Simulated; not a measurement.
**Run report: Si2H3SF, molecular dynamics (part 2 of 2)**

Si2H3SF, SMILES F[SiH]1[SiH2]S1; RKS r2SCAN-d3bj/6-31G*. The geometry comes from this level: PBE0-D4/def2-TZVP.

Geometry of the input (Å):
```
F  -2.3219  0.2896  0.2558
Si -0.9169  0.3199  -0.4988
Si 1.0008  -0.1125  0.5673
S  0.0518  -1.5456  -0.7642
H  -1.1049  1.1415  -1.7101
H  1.0234  -0.5263  1.9895
H  2.3288  0.3655  0.1148
```

Trajectory as extended XYZ, continued:
```
7
Properties=species:S:1:pos:R:3:forces:R:3 step=9 time_fs=9.0 energy=-29353.08436 temperature=473.9
F    -2.3106    0.2978    0.2645   -0.3105   0.4245  -0.3202
Si   -0.9140    0.3814   -0.5164    2.0079   0.1315  -0.7668
Si    1.0543   -0.1384    0.5695    0.5989   0.6084   0.8000
S    -0.0192   -1.5744   -0.7736    0.5185   0.5648   0.4605
H    -0.7585    1.2748   -1.8348   -0.8392  -0.8686   1.4062
H     1.2600   -0.3286    2.0792   -0.9237  -0.4722  -0.5884
H     2.5306    0.3779    0.4576   -1.0518  -0.3884  -0.9913
7
Properties=species:S:1:pos:R:3:forces:R:3 step=10 time_fs=10.0 energy=-29353.05894 temperature=411.4
F    -2.3131    0.3005    0.2640   -0.2873   0.4297  -0.3176
Si   -0.9142    0.3865   -0.5139    2.0731   0.1535  -0.8807
Si    1.0595   -0.1415    0.5734    0.5052   0.7242  -0.0461
S    -0.0254   -1.5778   -0.7759    0.5193   0.6863   0.5240
H    -0.7590    1.2998   -1.8387   -0.8357  -0.9880   1.5279
H     1.2478   -0.3114    2.0396   -0.8361  -0.5978   0.1521
H     2.5455    0.3662    0.4494   -1.1385  -0.4079  -0.9596
7
Properties=species:S:1:pos:R:3:forces:R:3 step=11 time_fs=11.0 energy=-29353.07036 temperature=461.9
F    -2.3161    0.3038    0.2619   -0.2852   0.4264  -0.2916
Si   -0.9145    0.3905   -0.5108    2.1130   0.1015  -0.8673
Si    1.0643   -0.1455    0.5759    0.2736   0.8000  -1.0407
S    -0.0314   -1.5805   -0.7795    0.5165   0.7908   0.5704
H    -0.7664    1.3180   -1.8237   -0.8071  -1.0118   1.4901
H     1.2274   -0.3042    1.9994   -0.7076  -0.7140   1.0394
H     2.5468    0.3527    0.4297   -1.1033  -0.3929  -0.9003
7
Properties=species:S:1:pos:R:3:forces:R:3 step=12 time_fs=12.0 energy=-29353.11252 temperature=569.6
F    -2.3198    0.3082    0.2598   -0.2451   0.4229  -0.2761
Si   -0.9138    0.3945   -0.5073    2.0795  -0.0732  -0.7052
Si    1.0698   -0.1494    0.5785   -0.0554   0.8156  -2.0295
S    -0.0376   -1.5832   -0.7841    0.5201   0.9053   0.6220
H    -0.7795    1.3217   -1.7960   -0.7562  -0.9134   1.3043
H     1.1996   -0.3063    1.9674   -0.5739  -0.8070   1.9022
H     2.5385    0.3375    0.4034   -0.9691  -0.3503  -0.8178
7
Properties=species:S:1:pos:R:3:forces:R:3 step=13 time_fs=13.0 energy=-29353.18966 temperature=675.4
F    -2.3241    0.3125    0.2583   -0.1185   0.4286  -0.3002
Si   -0.9112    0.3991   -0.5041    1.9254  -0.4212  -0.3428
Si    1.0759   -0.1523    0.5813   -0.4578   0.7269  -2.6779
S    -0.0444   -1.5871   -0.7898    0.5372   1.0483   0.6905
H    -0.7943    1.3086   -1.7612   -0.6906  -0.6599   0.9462
H     1.1697   -0.3151    1.9519   -0.4742  -0.8472   2.4141
H     2.5212    0.3218    0.3725   -0.7215  -0.2754  -0.7299
7
Properties=species:S:1:pos:R:3:forces:R:3 step=14 time_fs=14.0 energy=-29353.30177 temperature=718.8
F    -2.3287    0.3159    0.2573    0.0574   0.4377  -0.3394
Si   -0.9073    0.4042   -0.5009    1.6763  -0.9477   0.2355
Si    1.0818   -0.1540    0.5834   -0.8915   0.5195  -2.6767
S    -0.0509   -1.5915   -0.7957    0.5609   1.1996   0.7641
H    -0.8151    1.2822   -1.7226   -0.6037  -0.2338   0.3767
H     1.1371   -0.3275    1.9580   -0.4025  -0.7939   2.2811
H     2.4988    0.3075    0.3375   -0.3968  -0.1814  -0.6413
7
Properties=species:S:1:pos:R:3:forces:R:3 step=16 time_fs=16.0 energy=-29353.42390 temperature=826.7
F    -2.3377    0.3226    0.2599    0.3816   0.4377  -0.3786
Si   -0.9009    0.4118   -0.4917    1.1689  -2.3557   1.9281
Si    1.0906   -0.1570    0.5863   -2.0627  -0.2196  -1.0370
S    -0.0614   -1.5992   -0.8056    0.5955   1.4497   0.8904
H    -0.8705    1.2106   -1.6474   -0.4418   1.0192  -1.3443
H     1.0674   -0.3697    2.0295   -0.1799  -0.4245   0.4762
H     2.4382    0.2778    0.2571    0.5384   0.0931  -0.5349
7
Properties=species:S:1:pos:R:3:forces:R:3 step=17 time_fs=17.0 energy=-29353.36817 temperature=825.5
F    -2.3412    0.3265    0.2625    0.4966   0.4265  -0.3588
Si   -0.8984    0.4142   -0.4856    0.9837  -2.9399   2.6375
Si    1.0927   -0.1579    0.5888   -2.5093  -0.5674  -0.2486
S    -0.0667   -1.6033   -0.8095    0.6020   1.5602   0.9575
H    -0.9049    1.1778   -1.6254   -0.4036   1.5459  -2.1113
H     1.0309   -0.3969    2.0750   -0.0053  -0.2066  -0.4169
H     2.4156    0.2600    0.2075    0.8359   0.1813  -0.4593
7
Properties=species:S:1:pos:R:3:forces:R:3 step=18 time_fs=18.0 energy=-29353.32418 temperature=861.3
F    -2.3445    0.3299    0.2651    0.5895   0.4100  -0.3125
Si   -0.8960    0.4164   -0.4783    0.8204  -3.1105   2.7320
Si    1.0929   -0.1596    0.5923   -2.6482  -0.8031   0.2109
S    -0.0717   -1.6075   -0.8137    0.5952   1.6681   1.0308
H    -0.9462    1.1554   -1.6245   -0.3766   1.6631  -2.3006
H     0.9910   -0.4273    2.1145    0.1813  -0.0128  -1.0530
H     2.4052    0.2363    0.1535    0.8384   0.1852  -0.3077
7
Properties=species:S:1:pos:R:3:forces:R:3 step=19 time_fs=19.0 energy=-29353.32335 temperature=963.3
F    -2.3496    0.3326    0.2674    0.7271   0.3887  -0.2697
Si   -0.8926    0.4181   -0.4697    0.5477  -2.8544   2.1632
Si    1.0927   -0.1616    0.5961   -2.5253  -0.9506   0.3733
S    -0.0756   -1.6114   -0.8181    0.5762   1.7675   1.1008
H    -0.9954    1.1450   -1.6421   -0.2974   1.3636  -1.8361
H     0.9485   -0.4615    2.1432    0.3659   0.1534  -1.4558
H     2.4052    0.2087    0.0976    0.6057   0.1318  -0.0757
7
Properties=species:S:1:pos:R:3:forces:R:3 step=20 time_fs=20.0 energy=-29353.32641 temperature=885.2
F    -2.3561    0.3361    0.2693    0.8991   0.3630  -0.2401
Si   -0.8884    0.4190   -0.4600    0.1377  -2.3383   1.1739
Si    1.0918   -0.1641    0.6007   -2.2127  -1.0316   0.3331
S    -0.0787   -1.6141   -0.8218    0.5490   1.8435   1.1574
H    -1.0450    1.1488   -1.6719   -0.1261   0.8267  -0.9472
H     0.9065   -0.4955    2.1624    0.5327   0.2862  -1.6924
H     2.4138    0.1817    0.0453    0.2203   0.0504   0.2154
7
Properties=species:S:1:pos:R:3:forces:R:3 step=21 time_fs=21.0 energy=-29353.29501 temperature=823.3
F    -2.3632    0.3402    0.2716    1.0931   0.3425  -0.2427
Si   -0.8836    0.4191   -0.4502   -0.3484  -1.7757   0.1303
Si    1.0899   -0.1666    0.6061   -1.7711  -1.0552   0.0957
S    -0.0813   -1.6153   -0.8243    0.5163   1.8902   1.1963
H    -1.0843    1.1639   -1.7091    0.0916   0.2636   0.0206
H     0.8673   -0.5270    2.1656    0.6680   0.3717  -1.7394
H     2.4303    0.1574   -0.0008   -0.2495  -0.0371   0.5392
7
Properties=species:S:1:pos:R:3:forces:R:3 step=22 time_fs=22.0 energy=-29353.22622 temperature=747.6
F    -2.3704    0.3435    0.2731    1.2776   0.3231  -0.2525
Si   -0.8786    0.4177   -0.4403   -0.8234  -1.3111  -0.7161
Si    1.0877   -0.1695    0.6120   -1.3250  -1.0389  -0.3204
S    -0.0837   -1.6154   -0.8264    0.4869   1.9116   1.2187
H    -1.1168    1.1826   -1.7450    0.2998  -0.1781   0.7938
H     0.8309   -0.5561    2.1456    0.7668   0.3995  -1.5610
H     2.4505    0.1375   -0.0377   -0.6828  -0.1061   0.8376
7
Properties=species:S:1:pos:R:3:forces:R:3 step=23 time_fs=23.0 energy=-29353.15903 temperature=676.3
F    -2.3780    0.3456    0.2727    1.4481   0.3015  -0.2577
Si   -0.8737    0.4149   -0.4312   -1.2338  -1.0258  -1.2028
Si    1.0852   -0.1734    0.6185   -0.9893  -0.9811  -0.8681
S    -0.0868   -1.6149   -0.8287    0.4675   1.9111   1.2260
H    -1.1418    1.1978   -1.7631    0.4550  -0.4179   1.2062
H     0.7988   -0.5812    2.1062    0.8156   0.3527  -1.1521
H     2.4657    0.1196   -0.0617   -0.9630  -0.1406   1.0484
7
Properties=species:S:1:pos:R:3:forces:R:3 step=24 time_fs=24.0 energy=-29353.12994 temperature=605.3
F    -2.3845    0.3485    0.2726    1.6012   0.2794  -0.2629
Si   -0.8686    0.4118   -0.4225   -1.5804  -0.8788  -1.4105
Si    1.0817   -0.1781    0.6242   -0.7714  -0.8704  -1.5268
S    -0.0910   -1.6143   -0.8306    0.4538   1.8936   1.2219
H    -1.1559    1.2058   -1.7613    0.5470  -0.5014   1.3387
H     0.7750   -0.5997    2.0552    0.7894   0.2145  -0.5107
H     2.4655    0.1027   -0.0745   -1.0396  -0.1369   1.1503
7
Properties=species:S:1:pos:R:3:forces:R:3 step=26 time_fs=26.0 energy=-29353.10538 temperature=698.6
F    -2.3919    0.3529    0.2737    1.7618   0.2456  -0.2239
Si   -0.8592    0.4067   -0.4041   -2.0361  -0.8926  -1.3350
Si    1.0718   -0.1856    0.6319   -0.4755  -0.4222  -3.2360
S    -0.1001   -1.6117   -0.8312    0.4266   1.8303   1.1680
H    -1.1549    1.2008   -1.7108    0.5748  -0.3377   1.0540
H     0.7503   -0.6368    1.9379    0.4880  -0.3656   1.4618
H     2.4258    0.0744   -0.0812   -0.7396  -0.0579   1.1112
7
Properties=species:S:1:pos:R:3:forces:R:3 step=27 time_fs=27.0 energy=-29353.07777 temperature=713.2
F    -2.3943    0.3549    0.2729    1.7956   0.2340  -0.1919
Si   -0.8548    0.4045   -0.3941   -2.1778  -1.0151  -1.1214
Si    1.0661   -0.1893    0.6345   -0.5506  -0.1818  -3.8390
S    -0.1040   -1.6092   -0.8308    0.4199   1.7834   1.1190
H    -1.1403    1.1908   -1.6742    0.5220  -0.1282   0.7248
H     0.7441   -0.6668    1.8901    0.3007  -0.7080   2.3829
H     2.3882    0.0690   -0.0691   -0.3098   0.0156   0.9256
7
Properties=species:S:1:pos:R:3:forces:R:3 step=28 time_fs=28.0 energy=-29353.08538 temperature=857.2
F    -2.3972    0.3581    0.2725    1.8149   0.2317  -0.1690
Si   -0.8517    0.4034   -0.3832   -2.2453  -1.2659  -0.7379
Si    1.0600   -0.1932    0.6364   -0.9357  -0.1951  -3.6352
S    -0.1076   -1.6063   -0.8299    0.4168   1.7383   1.0654
H    -1.1146    1.1728   -1.6350    0.4125   0.1976   0.2443
H     0.7417   -0.7118    1.8674    0.2605  -0.8237   2.5964
H     2.3471    0.0687   -0.0486    0.2763   0.1171   0.6359
7
Properties=species:S:1:pos:R:3:forces:R:3 step=29 time_fs=29.0 energy=-29353.13142 temperature=941.1
F    -2.3988    0.3611    0.2714    1.7903   0.2418  -0.1475
Si   -0.8498    0.4032   -0.3719   -2.2100  -1.6671  -0.1361
Si    1.0539   -0.1973    0.6374   -1.6501  -0.6171  -2.5209
S    -0.1119   -1.6037   -0.8292    0.4336   1.6994   1.0225
H    -1.0764    1.1506   -1.5926    0.2495   0.6620  -0.4415
H     0.7449   -0.7673    1.8754    0.4061  -0.5687   1.9605
H     2.3077    0.0762   -0.0206    0.9806   0.2496   0.2629
7
Properties=species:S:1:pos:R:3:forces:R:3 step=30 time_fs=30.0 energy=-29353.12674 temperature=1030.7
F    -2.3990    0.3634    0.2699    1.7239   0.2586  -0.1257
Si   -0.8488    0.4025   -0.3609   -2.1216  -2.1494   0.6177
Si    1.0480   -0.2019    0.6374   -2.5384  -1.3333  -0.9532
S    -0.1173   -1.6008   -0.8294    0.4696   1.6516   0.9872
H    -1.0319    1.1298   -1.5504    0.0795   1.2162  -1.2714
H     0.7491   -0.8280    1.9063    0.6171  -0.0659   0.8995
H     2.2720    0.0880    0.0121    1.7699   0.4221  -0.1541
```

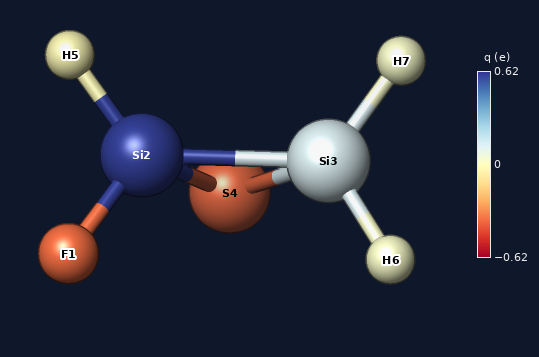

Figure 1. Mulliken charges, as the colour of each atom (ball-and-stick view, seen at a tilt; atoms are numbered from 1 in the order of the input). By element: F −0.37, Si +0.12 to +0.59, S −0.36 and H −0.02 to +0.02 e.

Key numbers:

- outcome: finished
- mean temperature over the second half: 805 K
- trajectory: 30 steps, 30 fs
- ensemble: nvt_langevin
- temperature in the input: 1500 K
- time step: 1 fs
- potential energy (last step): −29353.1268 eV
- mean-field energy (last step): −29353.0769 eV
- dispersion energy (last step): −0.0499 eV
- SCF solution under orbital rotations (last step): stable
- largest force (length of the vector) (last step): 3.083 eV/Å
- dipole moment (last step): 3.78 D
- hardware: 2 threads of Arm Neoverse V2, 23 GiB of memory available, shared host
- wall time: 71 s (CPU time 2.3 min)
- peak memory: 0.16 GiB

Notes:

Warnings of the run: the dispersion correction has no parameters fitted for this combination and takes those fitted for r2SCAN with other terms. So short a trajectory is not equilibrated. The logged temperature at the start can lie below the typed one, since it is counted over all degrees of freedom. The mean temperature stays far from the 1500 K of the thermostat over the second half: the run isn't equilibrated.
